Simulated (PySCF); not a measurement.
# NEVPT2(8,8)/STO-3G run of [AlH4]− (SMILES [H][Al-]([H])([H])[H])

What is the vertical singlet–triplet gap of [AlH4]− at NEVPT2(8,8)/STO-3G? The job is set up through a Python script.

Program for the calculation: PySCF 2.14.0.

12 further runs of the same task are left out: 1 that didn't finish, 11 set aside as unsound or not needed.

**1. The molecule**

[AlH4]−: 5 atoms, total charge -1, spin state singlet. As SMILES, `[H][Al-]([H])([H])[H]`. The shape comes from GFN2-xTB, which is rough for such elements, and wasn't checked as a minimum.

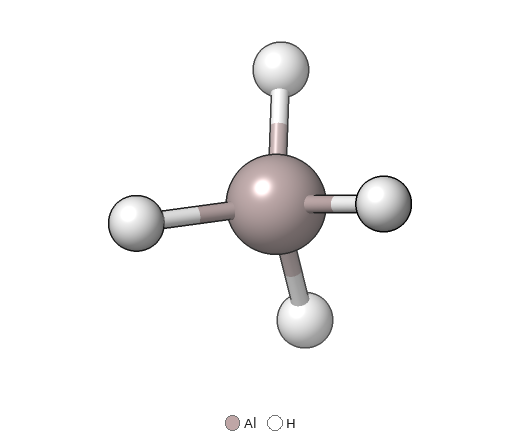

The structure, seen from a chosen angle (aluminium light grey, hydrogen white).

**2. A single-point energy at NEVPT2(8,8)/STO-3G**

mol.xyz reads:

```xyz
5
AlH4
Al    -0.001450    -0.001080    -0.000010
H      0.012860    -0.019320     1.627070
H      1.530040     0.013000    -0.552880
H     -0.773910     1.334120    -0.520140
H     -0.767540    -1.326720    -0.554050
```

job.py reads:

```python
import numpy
from pyscf import gto, scf, mp, mcscf, mrpt

system = gto.Mole()
system.atom = 'mol.xyz'
system.verbose = 3
system.basis = 'sto-3g'
system.max_memory = 1860
system.charge = -1
system.build()

mf = system.RHF()
mf.conv_tol = 1e-10
mf.kernel()
if not mf.converged:
    mf = mf.newton().run(mf.mo_coeff, mf.mo_occ)

pt = mp.MP2(scf.addons.convert_to_uhf(mf)).run()
noons, natorbs = mcscf.addons.make_natural_orbitals(pt)
print('natural occupations', numpy.round(noons[:40], 4))
cas = mcscf.CASSCF(mf, 8, 8)
cas.fix_spin_(ss=0.0)
cas.natorb = True
cas.kernel(natorbs)
e_pt2 = mrpt.NEVPT(cas).kernel()
e_final = cas.e_tot + e_pt2
print(f'total energy: {e_final:.8f} hartree')
```

On the command line:

```console
$ OMP_NUM_THREADS=1 python job.py
```

The program printed:

```text
converged SCF energy = -241.147083913202
E(UMP2) = -241.195814939382  E_corr = -0.0487310261803575
E(SCS-UMP2) = -241.202841120064  E_corr = -0.0557572068621764
natural occupations [2.     1.9998 1.9994 1.9994 1.9994 1.9914 1.9885 1.9885 1.9885 0.0169
 0.0094 0.0094 0.0094]
CASSCF energy = -241.207812979880
CASCI E = -241.207812979880  E(CI) = -9.11615386237065  S^2 = 0.0000000
Sr    (-1)',   E = -0.00000000000000
Si    (+1)',   E = -0.00124486794129
Sijrs (0)  ,   E = 0.00000000000000
Sijr  (+1) ,   E = -0.00000000000000
Srsi  (-1) ,   E = -0.00000000000000
Srs   (-2) ,   E = 0.00000000000000
Sij   (+2) ,   E = -0.00542370683270
Sir   (0)' ,   E = -0.00000000000000
Nevpt2 Energy = -0.006668574773990
total energy: -241.21448155 hartree
```

Run time: 2 s. Hardware: 1 thread of Arm Neoverse V2, shared host; peak memory 0.13 GiB.

**3. The triplet at the same level**

job.py reads:

```python
import numpy
from pyscf import gto, scf, mp, mcscf, mrpt

system = gto.M(
    atom='''
Al  -0.001450  -0.001080  -0.000010
H    0.012860  -0.019320   1.627070
H    1.530040   0.013000  -0.552880
H   -0.773910   1.334120  -0.520140
H   -0.767540  -1.326720  -0.554050
''',
    charge=-1,
    max_memory=1860,
    verbose=4,
    basis='sto-3g',
    spin=2,
)

mf = system.ROHF()
mf.conv_tol = 1e-10
mf.kernel()
if not mf.converged:
    mf = mf.newton().run(mf.mo_coeff, mf.mo_occ)

pt = mp.MP2(scf.addons.convert_to_uhf(mf)).run()
noons, natorbs = mcscf.addons.make_natural_orbitals(pt)
print('natural occupations', numpy.round(noons[:40], 4))
cas = mcscf.CASSCF(mf, 8, 8)
cas.fix_spin_(ss=2.0)
cas.natorb = True
cas.kernel(natorbs)
e_pt2 = mrpt.NEVPT(cas).kernel()
energy = cas.e_tot + e_pt2
print('E(%s) = %.9f' % ('NEVPT2', energy))
```

On the command line:

```console
$ OMP_NUM_THREADS=1 python job.py
```

The program printed:

```text
PySCF version 2.14.0

[INPUT] num. atoms = 5
[INPUT] num. electrons = 18
[INPUT] charge = -1
[INPUT] spin (= nelec alpha-beta = 2S) = 2
[INPUT] symmetry False subgroup None
[INPUT] Mole.unit = angstrom
[INPUT] Symbol           X                Y                Z      unit          X                Y                Z       unit  Magmom
[INPUT]  1 Al    -0.001450000000  -0.001080000000  -0.000010000000 AA   -0.002740102881  -0.002040904215  -0.000018897261 Bohr   0.0
[INPUT]  2 H      0.012860000000  -0.019320000000   1.627070000000 AA    0.024301877962  -0.036509508727   3.074716685496 Bohr   0.0
[INPUT]  3 H      1.530040000000   0.013000000000  -0.552880000000 AA    2.891356559630   0.024566439619  -1.044791779750 Bohr   0.0
[INPUT]  4 H     -0.773910000000   1.334120000000  -0.520140000000 AA   -1.462477945062   2.521121417305  -0.982922146431 Bohr   0.0
[INPUT]  5 H     -0.767540000000  -1.326720000000  -0.554050000000 AA   -1.450440389649  -2.507137443983  -1.047002759315 Bohr   0.0

nuclear repulsion = 18.0977262911549
number of shells = 9
number of NR pGTOs = 39
number of NR cGTOs = 13
basis = sto-3g
ecp = {}

[... 71 lines left out ...]
converged SCF energy = -240.677091515816
[... 32 lines left out ...]
sorting_mo_energy = False
[... 20 lines left out ...]
1-step CASSCF converged in   3 macro ( 16 JK   6 micro) steps
[... 3 lines left out ...]
Natural orbital (expansion on meta-Lowdin AOs) in CAS space
[... 22 lines left out ...]
CASSCF energy = -240.764460876097
CASCI E = -240.764460876097  E(CI) = -8.64325910661509  S^2 = 2.0000000

******** <class 'pyscf.mrpt.nevpt2.NEVPT'> ********
NEVPT2 (5e+3e, 8o), ncore = 5, nvir = 0
root = 0
Natural occ [1.98261534 1.97532505 1.79462041 1.18350882 0.8155067  0.20098716
 0.02456434 0.02287219]
Natural orbital (expansion on meta-Lowdin AOs) in CAS space
               #1        #2        #3        #4        #5
0 Al 1s          0.00389   0.00000  -0.00210  -0.00000  -0.00018
0 Al 2s         -0.00560  -0.00002   0.01189   0.00001  -0.00315
0 Al 3s         -0.60043  -0.00067   0.35302   0.00030   0.65308
[... 9 lines of this table left out ...]
4 H 1s          -0.52416  -0.60223  -0.20606  -0.00019  -0.20186
               #6        #7        #8
0 Al 1s          0.00000   0.00009   0.00000
0 Al 2s         -0.00000   0.00104  -0.00004
0 Al 3s         -0.00096  -0.29665   0.00568
[... 9 lines of this table left out ...]
4 H 1s           0.00078   0.38034   0.36654
<CAS-nat-orb|mo-hf>  6      6       -0.88811422
<CAS-nat-orb|mo-hf>  6      7       -0.45631162
<CAS-nat-orb|mo-hf>  7      8       -0.99518144
<CAS-nat-orb|mo-hf>  8      6        0.45791630
<CAS-nat-orb|mo-hf>  8      7       -0.88373378
<CAS-nat-orb|mo-hf>  9      9        0.99631270
<CAS-nat-orb|mo-hf>  10     10       0.99760313
<CAS-nat-orb|mo-hf>  11     11       0.99572887
<CAS-nat-orb|mo-hf>  12     12       0.99850643
<CAS-nat-orb|mo-hf>  13     13       0.99978429
Sr    (-1)',   E = -0.00000000000000
Si    (+1)',   E = -0.00116550417653
Sijrs (0)  ,   E = 0.00000000000000
Sijr  (+1) ,   E = -0.00000000000000
Srsi  (-1) ,   E = -0.00000000000000
Srs   (-2) ,   E = 0.00000000000000
Sij   (+2) ,   E = -0.00542342964350
Sir   (0)' ,   E = -0.00000000000000
Nevpt2 Energy = -0.006588933820023
E(NEVPT2) = -240.771049810
```

It took 1.8 s on 1 thread of Arm Neoverse V2, shared host; peak memory 0.13 GiB.

**4. Summary of results**

At NEVPT2(8,8)/STO-3G:

| quantity | value |
| --- | --- |
| singlet: total energy | -241.21448 Eh |
| singlet: HOMO energy (Hartree–Fock orbitals) | -1.38 eV |
| singlet: LUMO energy (Hartree–Fock orbitals) | 22.03 eV |
| singlet: HOMO–LUMO gap (to an unbound level, set by the basis) | 23.41 eV |
| triplet: total energy | -240.77105 Eh |
| vertical energy of the triplet above the singlet | 12.066 eV |

**Reading.** At this shape the triplet lies 12.07 eV (1164 kJ/mol) above the singlet. For an anion a state so high probably lies above electron detachment. In a minimal basis such a difference can be off by several eV, whatever the method. Mulliken charges (singlet) of the mean-field density run from -0.42 on H3 to +0.68 on Al1. Mulliken charges (triplet) of the mean-field density run from -0.47 on H5 to +0.38 on Al1. The HOMO (triplet) lies at positive energy, 18.19 eV: the electron is unbound at this level or held by a compact basis; values depend on the basis.
